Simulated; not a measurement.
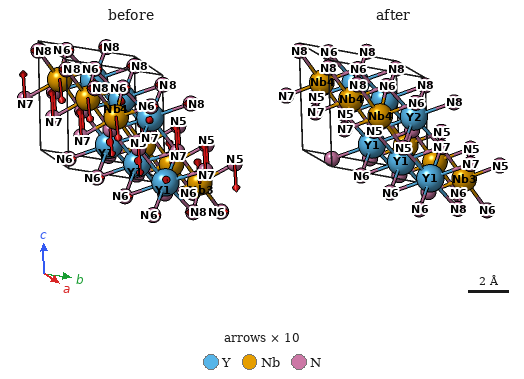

The structure of a crystal of YNbN2 (a generated structure, set up in P-1) (coarse preliminary run) before (left) and after (right) a relaxation, at one scale. The red arrows give the displacements (the part carried along by the change of the cell is left out), 10 times their true length.

The picture is a ball-and-stick view of the cell of the calculation, repeated 3 × 1 × 1 with one cell outlined, seen slightly off an axis.

Computed with an electronic-structure code, DFT PBE, scalar-relativistic, plane waves, PAW. Settings: plane-wave cutoff 420 eV; k-point mesh 6 × 4 × 4; occupations gaussian; smearing width 0.1 eV; no spin polarisation; cell and atoms relaxed; force threshold 0.04 eV/Å; at most 70 steps.

> Summarise the run.

The largest moves relative to the cell, 0.25 Å, are those of Nb3 and Nb4. Nb3 goes roughly along [−3 1 1]. By element the largest moves are Nb 0.25 Å, N 0.21 Å, Y 0.08 Å. Cell: a 3.285 → 3.250 Å (−1.1 %), b 5.680 → 5.711 Å (+0.5 %), c 5.691 → 5.636 Å (−1.0 %), α 106.8° → 109.2°, β 92.8° → 90.0°, γ 91.6° → 90.0°. Volume −2.6 %. Among the contacts that change: Nb3–N5 2.817 → 2.237 Å, Nb3–Nb4 3.718 → 3.258 Å, Y1–Nb4 3.572 → 3.286 Å, Nb3–Nb4 (another image) 3.036 → 3.248 Å. New bonds form, among them: Nb3–N5 (2.82 → 2.24 Å), Nb4–N7 (2.82 → 2.24 Å). Among the angles between lasting bonds that change: N6–Nb4–N7 161.9° → 179.9°, N6–Nb4–N7 100.9° → 86.9°, Y1–N7–Nb4 103.9° → 90.4°. The space group (tolerance 0.01 Å) goes from P-1 (No. 2) to R-3m (No. 166). Over 4 accepted moves (6 points after the start) the energy falls by 86.2 meV per atom. The largest force component goes from 0.55 to 0.022 eV/Å. Pressure: 0.43 GPa at the start and −0.10 GPa at the end. The line search rejected the trial step at point 2 of the run. The SCF was repeated once at an unchanged geometry on a basis and grid sized afresh for the cell, which shifted the energy by 0.2 meV per atom at most.

Time and hardware: the PBE cell relaxation behind this (8 atoms in its input) took 3.8 min on one thread of Intel Xeon at 2.5 GHz (Skylake/Cascade Lake), with a peak memory of 0.51 GiB. Command: `dft run input.yaml --threads 1 --pin off --max-ram 2560MiB --backend cpu --events-out ev --progress --plain --runs-dir out`. The host was shared with other jobs. The program was a development build.
